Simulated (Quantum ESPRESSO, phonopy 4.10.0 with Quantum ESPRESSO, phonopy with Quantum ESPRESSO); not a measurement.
## WSe2, 2 layers: zone-centre modes from displaced atoms

Is this structure of WSe2, 2 layers stable at the zone centre?

Method: DFT PBEsol+D3, plane waves, GBRV ultrasoft pseudopotentials (first level), in Quantum ESPRESSO 7.5.

## 1. The structure

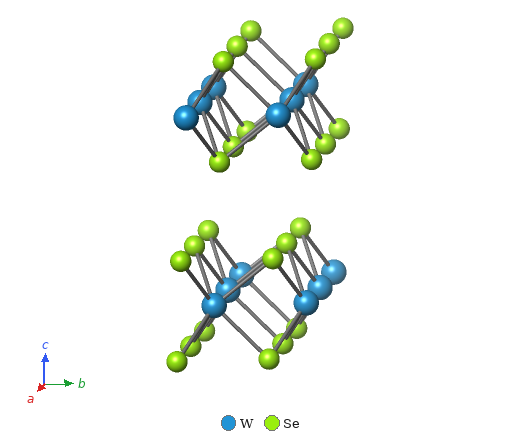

The cell as given, slightly off an axis (tungsten blue, selenium green). 3×2×1 cells are drawn.

The cell holds 6 atoms: 2 W and 4 Se. Its edges and angles: a = 3.280 Å, b = 3.280 Å, c = 24.840 Å, α = 90.0°, β = 90.0°, γ = 120.0°. Vacuum lies along c.

Structure file:

```cif
data_structure
_symmetry_space_group_name_H-M 'P 1'
_symmetry_Int_Tables_number 1
_cell_length_a 3.2800
_cell_length_b 3.2800
_cell_length_c 24.8400
_cell_angle_alpha 90.000
_cell_angle_beta 90.000
_cell_angle_gamma 120.000
_cell_volume 231.44
loop_
_atom_site_label
_atom_site_type_symbol
_atom_site_fract_x
_atom_site_fract_y
_atom_site_fract_z
_atom_site_occupancy
W1 W 0.33333 0.66667 0.36957 1
W2 W 0.66667 0.33333 0.63043 1
Se3 Se 0.66667 0.33333 0.43720 1
Se4 Se 0.66667 0.33333 0.30193 1
Se5 Se 0.33333 0.66667 0.69807 1
Se6 Se 0.33333 0.66667 0.56280 1
```

## 2. Relaxing the cell, Quantum ESPRESSO PBEsol+D3

A level has its own equilibrium cell, which is sought here; levels that aren't relaxed below take the first one's cell. Plane waves with GBRV ultrasoft potentials: the basis doesn't move with the atoms and converges with the cutoff.

Contents of relax.py:

```python
import os
import numpy as np
from ase.io import read, write
from ase.calculators.espresso import Espresso, EspressoProfile
from ase.constraints import FixSymmetry
from ase.optimize import BFGS
from ase.filters import FrechetCellFilter

def calculator(label):
    return Espresso(profile=EspressoProfile(command='mpirun -n 4 pw.x -nk 4', pseudo_dir=os.path.abspath('pseudo')), directory=label,
                    pseudopotentials={'W': 'W.upf', 'Se': 'Se.upf'}, kpts=(9, 9, 1),
                    input_data=dict(ecutwfc=54.0, ecutrho=324.0, occupations='smearing', smearing='gaussian', degauss=0.002, conv_thr=1e-10,
                                    mixing_beta=0.7, electron_maxstep=200, tprnfor=True, tstress=True, vdw_corr='dft-d3', dftd3_version=3))

atoms = read('POSCAR')
atoms.set_constraint(FixSymmetry(atoms, symprec=1e-3))
atoms.calc = calculator('relax')
opt = BFGS(FrechetCellFilter(atoms, mask=[1, 1, 0, 0, 0, 1]), trajectory='relax.traj')
if not opt.run(fmax=0.002, steps=80):
    raise RuntimeError('relaxation not converged')
print('cell', atoms.cell.cellpar().round(4), 'volume per atom', round(atoms.get_volume() / len(atoms), 4))
```

Contents of POSCAR:

```
W  Se
 1.0000000000000000
     1.6399999999999999   -2.8405633244129582    0.0000000000000000
     1.6399999999999999    2.8405633244129582    0.0000000000000000
     0.0000000000000000    0.0000000000000000   24.8399999999999999
 W   Se 
   2   4
Direct
  0.3333333333333333  0.6666666666666666  0.3695652173913043
  0.6666666666666666  0.3333333333333333  0.6304347826086957
  0.6666666666666666  0.3333333333333333  0.4371980676328502
  0.6666666666666666  0.3333333333333333  0.3019323671497585
  0.3333333333333333  0.6666666666666666  0.6980676328502415
  0.3333333333333333  0.6666666666666666  0.5628019323671498
```

The run is started by

```
$ python relax.py
```

Log:

```text
[banners, grids, parts of the stress and lines that vanish by symmetry left out]
[clock times left out]
Step          Energy          fmax
BFGS:    0    -6689.275402        0.333687
BFGS:    1    -6689.280254        0.282911
BFGS:    2    -6689.287988        0.106186
BFGS:    3    -6689.288752        0.107756
[...]
BFGS:   13    -6689.295340        0.004900
BFGS:   14    -6689.295342        0.000251
cell [  3.2534   3.2534  24.84    90.      90.     120.    ] volume per atom 37.9485
```

The job ended after 14 min (4 MPI ranks of Arm Neoverse V1, shared host).

Step by step:

```
step  energy less that of the first step (eV)  largest force (eV/Å)  volume (Å³)
   1                                   0.0000                0.2244       231.44
   2                                  -0.0049                0.1532       231.07
   3                                  -0.0126                0.1062       229.65
   4                                  -0.0134                0.1078       229.44
   5                                  -0.0174                0.0412       227.44
   6                                  -0.0175                0.0204       227.44
   7                                  -0.0175                0.0186       227.46
   8                                  -0.0176                0.0327       227.47
   9                                  -0.0178                0.0598       227.49
  10                                  -0.0181                0.0926       227.53
  11                                  -0.0187                0.1173       227.60
  12                                  -0.0194                0.1005       227.68
  13                                  -0.0198                0.0439       227.72
  14                                  -0.0199                0.0049       227.70
  15                                  -0.0199                0.0003       227.69
```

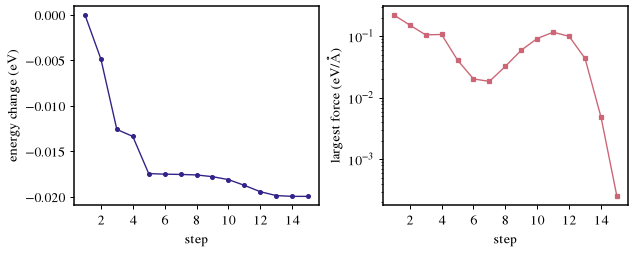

Energy and largest force along the relaxation.

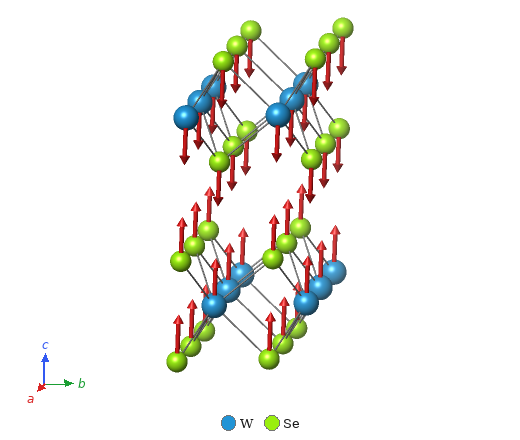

Displacements in the relaxation, exaggerated, measured against the changing cell; the longest in the cell stands for 0.06 Å. 3×2×1 cells are drawn.

| cell as run | before | after | change |
| --- | --- | --- | --- |
| a (Å) | 3.280 | 3.253 | -0.8 % |
| b (Å) | 3.280 | 3.253 | -0.8 % |

The atoms that moved most (Å, along periodic axes as changes of fractional coordinates times the final cell, across vacuum about the mean position):

```
atom     dx     dy      dz  length
 Se4  0.000  0.000   0.059   0.059
 Se5  0.000  0.000  -0.059   0.059
  W1  0.000  0.000   0.057   0.057
  W2  0.000  0.000  -0.057   0.057
 Se6  0.000  0.000  -0.055   0.055
 Se3  0.000  0.000   0.055   0.055
```

Final coordinates:

```cif
data_structure
_symmetry_space_group_name_H-M 'P 1'
_symmetry_Int_Tables_number 1
_cell_length_a 3.2534
_cell_length_b 3.2534
_cell_length_c 24.8400
_cell_angle_alpha 90.000
_cell_angle_beta 90.000
_cell_angle_gamma 120.000
_cell_volume 227.69
loop_
_atom_site_label
_atom_site_type_symbol
_atom_site_fract_x
_atom_site_fract_y
_atom_site_fract_z
_atom_site_occupancy
W1 W 0.33333 0.66667 0.37185 1
W2 W 0.66667 0.33333 0.62815 1
Se3 Se 0.66667 0.33333 0.43940 1
Se4 Se 0.66667 0.33333 0.30432 1
Se5 Se 0.33333 0.66667 0.69568 1
Se6 Se 0.33333 0.66667 0.56060 1
```

Worked out from the results:

* area per atom: 1.528 Å²

The cutoff is raised for this step, since the stress converges more slowly than the forces and a low one would shrink the cell.

## 3. Displaced cells, Quantum ESPRESSO PBEsol+D3 (own cell)

At the zone centre all cells move alike, so single atoms of the unit cell are moved, by 0.02 Å along the few directions that symmetry leaves unlike. In this tall cell the chosen directions point almost along c, so the in-plane shifts are only some thousandths of an Å and the in-plane and shear modes carry more noise.

Contents of forces.py:

```python
import os
import numpy as np
from ase.io import read, write
from ase.calculators.espresso import Espresso, EspressoProfile
from glob import glob

def calculator(label):
    return Espresso(profile=EspressoProfile(command='mpirun -n 4 pw.x -nk 4', pseudo_dir=os.path.abspath('pseudo')), directory=label,
                    pseudopotentials={'W': 'W.upf', 'Se': 'Se.upf'}, kpts=(9, 9, 1),
                    input_data=dict(ecutwfc=40.0, ecutrho=240.0, occupations='smearing', smearing='gaussian', degauss=0.002, conv_thr=1e-10,
                                    mixing_beta=0.7, electron_maxstep=200, tprnfor=True, tstress=False, vdw_corr='dft-d3', dftd3_version=3))

forces = []
for name in sorted(glob('POSCAR-*')):
    atoms = read(name, format='vasp')
    atoms.calc = calculator(name.replace('POSCAR', 'disp'))
    forces.append(atoms.get_forces())
    print(name, 'energy', round(atoms.get_potential_energy(), 6), 'eV  largest force', round(float(abs(forces[-1]).max()), 5), 'eV/A', flush=True)
np.save('forces.npy', np.array(forces))
```

Contents of POSCAR:

```
W  Se
 1.0000000000000000
     1.6266783894994861   -2.8174896181874249    0.0000000000000000
     1.6266783894994852    2.8174896181874245    0.0000000000000000
     0.0000000000000000    0.0000000000000000   24.8399999999999963
 W   Se 
   2   4
Direct
  0.3333333333333333  0.6666666666666666  0.3718518000000000
  0.6666666666666666  0.3333333333333333  0.6281482000000000
  0.6666666666666666  0.3333333333333333  0.4394035000000000
  0.6666666666666666  0.3333333333333333  0.3043212000000000
  0.3333333333333333  0.6666666666666666  0.6956788000000000
  0.3333333333333333  0.6666666666666666  0.5605965000000001
```

Contents of displace.py:

```python
import phonopy
from phonopy.interface.calculator import read_crystal_structure, write_supercells_with_displacements

cell, info = read_crystal_structure('POSCAR', interface_mode='vasp')
ph = phonopy.Phonopy(cell, supercell_matrix=[1, 1, 1], primitive_matrix='P')
ph.generate_displacements(distance=0.02)
write_supercells_with_displacements('vasp', ph.supercell, ph.supercells_with_displacements)
ph.save('phonopy_disp.yaml')
print(len(ph.supercells_with_displacements), 'displaced supercells of', len(ph.supercell), 'atoms')
```

The run is started by

```
$ python displace.py
$ python forces.py
```

Log:

```text
POSCAR-001 energy -6689.135152 eV  largest force 0.59886 eV/A
POSCAR-002 energy -6689.135128 eV  largest force 0.59973 eV/A
POSCAR-003 energy -6689.138 eV  largest force 0.31791 eV/A
POSCAR-004 energy -6689.137662 eV  largest force 0.34476 eV/A
POSCAR-005 energy -6689.137672 eV  largest force 0.34404 eV/A
POSCAR-006 energy -6689.138024 eV  largest force 0.31605 eV/A
```

Wall time 8.8 min (4 MPI ranks).

The largest force components lie between 0.32 and 0.60 eV/Å. The forces are taken at 40 Ry, well under the cutoff of the relaxation, so they carry a larger basis error.

## 4. Force constants by phonopy, Quantum ESPRESSO PBEsol+D3 (own cell)

Forces over shifts give the constants, symmetry fills in the rest, and the drift of the forces is removed so that the acoustic modes vanish at Γ.

Contents of phonons.py:

```python
import numpy as np
import phonopy

ph = phonopy.load('phonopy_disp.yaml', produce_fc=False, is_nac=False)
f = np.load('forces.npy')
ph.forces = f - f.mean(axis=1, keepdims=True)
ph.produce_force_constants()
ph.symmetrize_force_constants()
ph.run_qpoints([[0, 0, 0]])
print('THz', np.round(ph.qpoints.frequencies[0], 3))
ph.set_irreps([0, 0, 0], degeneracy_tolerance=0.05)
ph.show_irreps()
```

The run is started by

```
$ python phonons.py
```

Log:

```text
THz [-0.    -0.     0.     0.564  0.564  0.853  5.241  5.241  5.269  5.269
  7.461  7.47   7.47   7.475  7.475  7.522  9.311  9.336]

-------------------------------
  Irreducible representations
-------------------------------
q-point: [0. 0. 0.]
Point group: -3m
Point group at q-point: -3m

Original rotation matrices:

     1         2         3         4         5         6
 --------  --------  --------  --------  --------  --------
  1  0  0  -1  0  0   0 -1  0   0  1  0  -1  1  0   1 -1  0
  0  1  0   0 -1  0   1 -1  0  -1  1  0  -1  0  0   1  0  0
  0  0  1   0  0 -1   0  0  1   0  0 -1   0  0  1   0  0 -1

     7         8         9        10        11        12
 --------  --------  --------  --------  --------  --------
  0  1  0   0 -1  0   1 -1  0  -1  1  0  -1  0  0   1  0  0
  1  0  0  -1  0  0   0 -1  0   0  1  0  -1  1  0   1 -1  0
  0  0 -1   0  0  1   0  0 -1   0  0  1   0  0 -1   0  0  1

Transformation matrix:

 1.000  0.000  0.000
 0.000  1.000  0.000
 0.000  0.000  1.000

Rotation matrices after transformation matrix:

     E         i        C3        S6        C3        S6
 --------  --------  --------  --------  --------  --------
  1  0  0  -1  0  0   0 -1  0   0  1  0  -1  1  0   1 -1  0
  0  1  0   0 -1  0   1 -1  0  -1  1  0  -1  0  0   1  0  0
  0  0  1   0  0 -1   0  0  1   0  0 -1   0  0  1   0  0 -1

    C2'       sgd       C2'       sgd       C2'       sgd
 --------  --------  --------  --------  --------  --------
  0  1  0   0 -1  0   1 -1  0  -1  1  0  -1  0  0   1  0  0
  1  0  0  -1  0  0   0 -1  0   0  1  0  -1  1  0   1 -1  0
  0  0 -1   0  0  1   0  0 -1   0  0  1   0  0 -1   0  0  1

Character table:

  1 (  -0.000): Not found. Try adjusting tolerance value in IRREPS.
    ( 3,   0.0) ( 3, 180.0) ( 0,   0.0) ( 0,   0.0) ( 0,   0.0) ( 0,   0.0)
    ( 1, 180.0) ( 1,   0.0) ( 1, 180.0) ( 1,   0.0) ( 1, 180.0) ( 1,   0.0)

  4 (   0.564): Eg
    ( 2,   0.0) ( 2,   0.0) ( 1, 180.0) ( 1, 180.0) ( 1, 180.0) ( 1, 180.0)
    ( 0,   0.0) ( 0,   0.0) ( 0,   0.0) ( 0,   0.0) ( 0,   0.0) ( 0,   0.0)

  6 (   0.853): A1g
    ( 1,   0.0) ( 1,   0.0) ( 1,   0.0) ( 1,   0.0) ( 1,   0.0) ( 1,   0.0)
    ( 1,   0.0) ( 1,   0.0) ( 1,   0.0) ( 1,   0.0) ( 1,   0.0) ( 1,   0.0)

  7 (   5.241): Not found. Try adjusting tolerance value in IRREPS.
    ( 4,   0.0) ( 0,   0.0) ( 2, 180.0) ( 0,   0.0) ( 2, 180.0) ( 0,   0.0)
    ( 0,   0.0) ( 0,   0.0) ( 0,   0.0) ( 0,   0.0) ( 0,   0.0) ( 0,   0.0)

 11 (   7.461): Not found. Try adjusting tolerance value in IRREPS.
    ( 6,   0.0) ( 0,   0.0) ( 0,   0.0) ( 0,   0.0) ( 0,   0.0) ( 0,   0.0)
    ( 0,   0.0) ( 2,   0.0) ( 0,   0.0) ( 2,   0.0) ( 0,   0.0) ( 2,   0.0)

 17 (   9.311): Not found. Try adjusting tolerance value in IRREPS.
    ( 2,   0.0) ( 0,   0.0) ( 2,   0.0) ( 0,   0.0) ( 2,   0.0) ( 0,   0.0)
    ( 0,   0.0) ( 2,   0.0) ( 0,   0.0) ( 2,   0.0) ( 0,   0.0) ( 2,   0.0)
```

Worked out from the results:

```
highest optical zone-centre mode (no LO-TO term) : 311.4 cm⁻¹
lowest optical zone-centre mode                  : 18.82 cm⁻¹
```

No LO-TO term; unit eigenvectors of the mass-weighted matrix. Modes at Γ, with each element's share of the kinetic energy:

| mode | frequency (cm⁻¹) | W % | Se % |
| --- | --- | --- | --- |
| 1 | 0.0 | 54 | 46 |
| 2 | 0.0 | 54 | 46 |
| 3 | 0.0 | 54 | 46 |
| 4 | 18.8 | 54 | 46 |
| 5 | 18.8 | 54 | 46 |
| 6 | 28.4 | 54 | 46 |
| 7 | 174.8 | 0 | 100 |
| 8 | 174.8 | 0 | 100 |
| 9 | 175.8 | 0 | 100 |
| 10 | 175.8 | 0 | 100 |
| 11 | 248.9 | 0 | 100 |
| 12 | 249.2 | 46 | 54 |
| 13 | 249.2 | 46 | 54 |
| 14 | 249.3 | 46 | 54 |
| 15 | 249.3 | 46 | 54 |
| 16 | 250.9 | 0 | 100 |
| 17 | 310.6 | 46 | 54 |
| 18 | 311.4 | 46 | 54 |

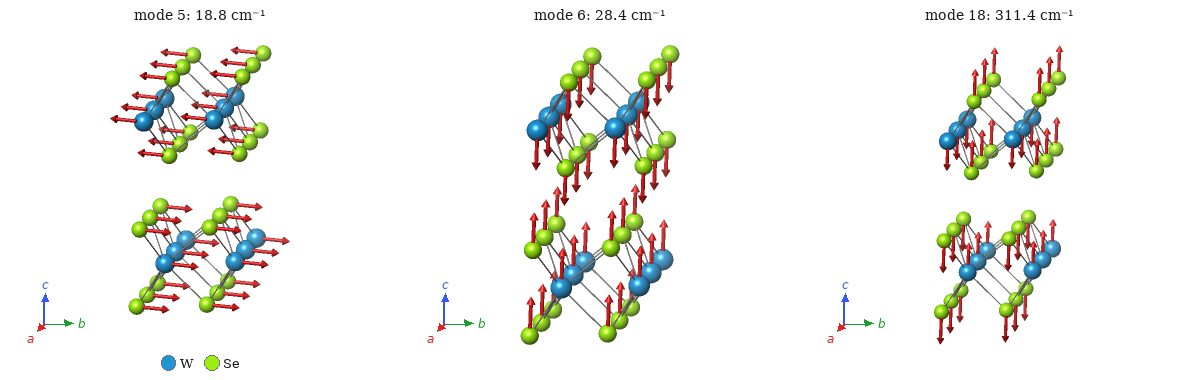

Displacement patterns of modes 5, 6 and 18 at Γ; arrows are exaggerated. 3×2×1 cells are drawn.

The lowest optical mode at Γ lies at 19 cm⁻¹. The 3 lowest optical modes, in which whole layers slide or breathe, lie at 19 and 28 cm⁻¹.

## 5. Relaxing the cell, Quantum ESPRESSO LDA

A level has its own equilibrium cell, which is sought here; levels that aren't relaxed below take the first one's cell. Plane waves with JTH PAW potentials: the basis doesn't move with the atoms and converges with the cutoff.

The potential files change with the level, under the same file names as before.

This step: DFT LDA, scalar-relativistic, plane waves, JTH PAW pseudopotentials (Quantum ESPRESSO 7.5).

relax.py, as its differences from that of step 2:

```diff
@@ -11,4 +11,4 @@
                     pseudopotentials={'W': 'W.upf', 'Se': 'Se.upf'}, kpts=(9, 9, 1),
-                    input_data=dict(ecutwfc=54.0, ecutrho=324.0, occupations='smearing', smearing='gaussian', degauss=0.002, conv_thr=1e-10,
-                                    mixing_beta=0.7, electron_maxstep=200, tprnfor=True, tstress=True, vdw_corr='dft-d3', dftd3_version=3))
+                    input_data=dict(ecutwfc=54.0, ecutrho=270.0, occupations='smearing', smearing='gaussian', degauss=0.002, conv_thr=1e-10,
+                                    mixing_beta=0.7, electron_maxstep=200, tprnfor=True, tstress=True))
```

POSCAR is that of step 3.

The run is started by

```
$ python relax.py
```

Log:

```text
[banners, grids, parts of the stress and lines that vanish by symmetry left out]
[clock times left out]
Step          Energy          fmax
BFGS:    0   -30134.568915        0.249063
BFGS:    1   -30134.571971        0.167906
BFGS:    2   -30134.575075        0.020412
BFGS:    3   -30134.575097        0.011186
[...]
BFGS:   14   -30134.575338        0.002816
BFGS:   15   -30134.575342        0.000939
cell [  3.2501   3.2501  24.84    90.      90.     120.    ] volume per atom 37.8729
```

Run time: 9.9 min. Hardware: 4 MPI ranks; 40 min of CPU time.

Step by step:

```csv
step,energy less that of the first step (eV),largest force (eV/Å),volume (Å³)
1,0.0000,0.2491,227.69
2,-0.0031,0.1679,227.56
3,-0.0062,0.0204,227.25
4,-0.0062,0.0112,227.25
5,-0.0062,0.0077,227.26
6,-0.0062,0.0108,227.27
7,-0.0062,0.0223,227.32
8,-0.0062,0.0258,227.40
9,-0.0062,0.0190,227.45
10,-0.0062,0.0061,227.52
11,-0.0063,0.0079,227.51
12,-0.0063,0.0263,227.43
13,-0.0064,0.0230,227.35
14,-0.0064,0.0076,227.22
15,-0.0064,0.0022,227.21
16,-0.0064,0.0006,227.24
```

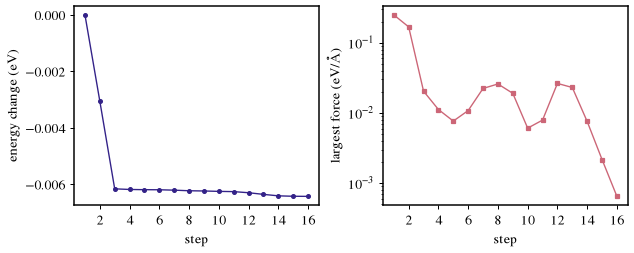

Energy and largest force along the relaxation.

```
cell as run  before  after  change
      a (Å)   3.253  3.250  -0.1 %
      b (Å)   3.253  3.250  -0.1 %
```

The atoms that moved most (Å, along periodic axes as changes of fractional coordinates times the final cell, across vacuum about the mean position):

```
atom     dx     dy      dz  length
 Se3  0.000  0.000  -0.027   0.027
 Se6  0.000  0.000   0.027   0.027
  W2  0.000  0.000   0.017   0.017
  W1  0.000  0.000  -0.017   0.017
```

Final coordinates:

```cif
data_structure
_symmetry_space_group_name_H-M 'P 1'
_symmetry_Int_Tables_number 1
_cell_length_a 3.2501
_cell_length_b 3.2501
_cell_length_c 24.8400
_cell_angle_alpha 90.000
_cell_angle_beta 90.000
_cell_angle_gamma 120.000
_cell_volume 227.24
loop_
_atom_site_label
_atom_site_type_symbol
_atom_site_fract_x
_atom_site_fract_y
_atom_site_fract_z
_atom_site_occupancy
W1 W 0.33333 0.66667 0.37116 1
W2 W 0.66667 0.33333 0.62884 1
Se3 Se 0.66667 0.33333 0.43833 1
Se4 Se 0.66667 0.33333 0.30415 1
Se5 Se 0.33333 0.66667 0.69585 1
Se6 Se 0.33333 0.66667 0.56167 1
```

Numbers from this step:

```
area per atom : 1.525 Å²
```

The cutoff is raised for this step, since the stress converges more slowly than the forces and a low one would shrink the cell.

## 6. Displaced cells, Quantum ESPRESSO LDA (own cell)

In this tall cell the chosen directions point almost along c, so the in-plane shifts are only some thousandths of an Å and the in-plane and shear modes carry more noise.

forces.py, as its differences from that of step 3:

```diff
@@ -9,4 +9,4 @@
                     pseudopotentials={'W': 'W.upf', 'Se': 'Se.upf'}, kpts=(9, 9, 1),
-                    input_data=dict(ecutwfc=40.0, ecutrho=240.0, occupations='smearing', smearing='gaussian', degauss=0.002, conv_thr=1e-10,
-                                    mixing_beta=0.7, electron_maxstep=200, tprnfor=True, tstress=False, vdw_corr='dft-d3', dftd3_version=3))
+                    input_data=dict(ecutwfc=40.0, ecutrho=200.0, occupations='smearing', smearing='gaussian', degauss=0.002, conv_thr=1e-10,
+                                    mixing_beta=0.7, electron_maxstep=200, tprnfor=True, tstress=False))
```

Contents of POSCAR:

```
W  Se
 1.0000000000000000
     1.6250584248068389   -2.8146837570332939    0.0000000000000000
     1.6250584248068394    2.8146837570332943    0.0000000000000000
     0.0000000000000000    0.0000000000000000   24.8399999999999963
 W   Se 
   2   4
Direct
  0.3333333333333333  0.6666666666666666  0.3711622999999999
  0.6666666666666666  0.3333333333333333  0.6288377000000001
  0.6666666666666666  0.3333333333333333  0.4383270000000000
  0.6666666666666666  0.3333333333333333  0.3041452000000000
  0.3333333333333333  0.6666666666666666  0.6958548000000000
  0.3333333333333333  0.6666666666666666  0.5616730000000000
```

displace.py is that of step 3.

The run is started by

```
$ python displace.py
$ python forces.py
```

Log:

```text
POSCAR-001 energy -30134.528608 eV  largest force 0.6008 eV/A
POSCAR-002 energy -30134.528643 eV  largest force 0.59955 eV/A
POSCAR-003 energy -30134.531393 eV  largest force 0.32355 eV/A
POSCAR-004 energy -30134.531238 eV  largest force 0.34167 eV/A
POSCAR-005 energy -30134.531247 eV  largest force 0.34169 eV/A
POSCAR-006 energy -30134.531359 eV  largest force 0.32606 eV/A
```

Wall time 6.6 min (4 MPI ranks); 26 min of CPU time.

The largest force components lie between 0.32 and 0.60 eV/Å. The forces are taken at 40 Ry, well under the cutoff of the relaxation, so they carry a larger basis error.

[end of part 1 of 2]

[Host names and launcher messages were left out of these logs when they were recorded.]

[Logs are printed without paths, hosts, clocks, repeated set-up lines and the standing remarks that a program may print on its own settings, such as how far it seeks lower states.]

[Hosts, paths, dates, database ids (printed as entryN), source tags and the programs' standing remarks are cut or masked in the printed files.]
